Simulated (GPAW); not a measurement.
# Bi: electron bands

A single layer of Bi with a hexagonal cell, 1.7 Å from its lowest to its highest nuclei, with a = 4.353 Å in the plane. These bands were taken from a PBE calculation by GPAW (a plane-wave cutoff of 450 eV). Dots are the computed points. Zero is the top of the valence band.

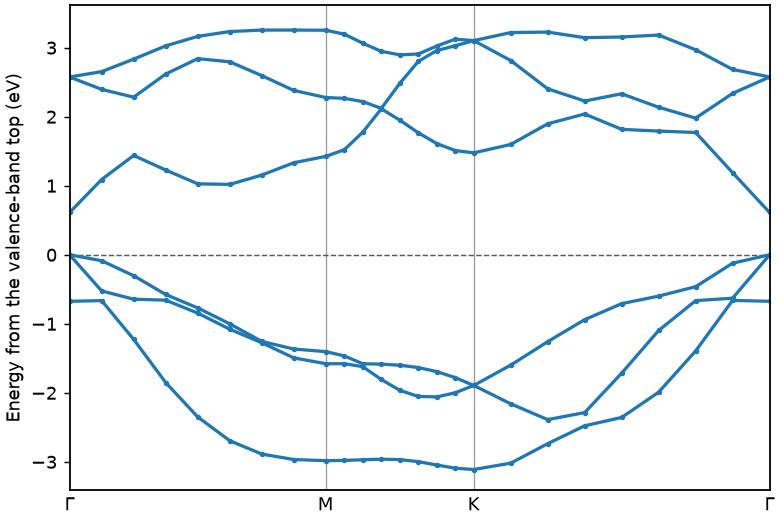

Both band edges lie at Γ on this path. The gap is 0.61 eV and direct on this path, to within 0.01 eV. The top valence bands (3 of them) reach down to −3.1 eV. Spin–orbit coupling is left out.

```
point  highest filled (eV)  lowest empty (eV)  difference (eV)
    Γ                 0.00               0.61             0.61
    M                −1.40               1.43             2.83
    K                −1.89               1.48             3.37
```

Measured cost of this study's runs, whether or not they are used above (GPAW, PBE, Bi, 2 atoms, cutoff 450 eV), all on 4 MPI ranks of Arm Neoverse V1, shared host:

| run | k-mesh | wall time |
| --- | --- | --- |
| SCF | 9×9×1 | 10 s |
| bands | – | 14 s |

Each time is that of one step. Some steps read the files of earlier runs, which need not all be listed here.
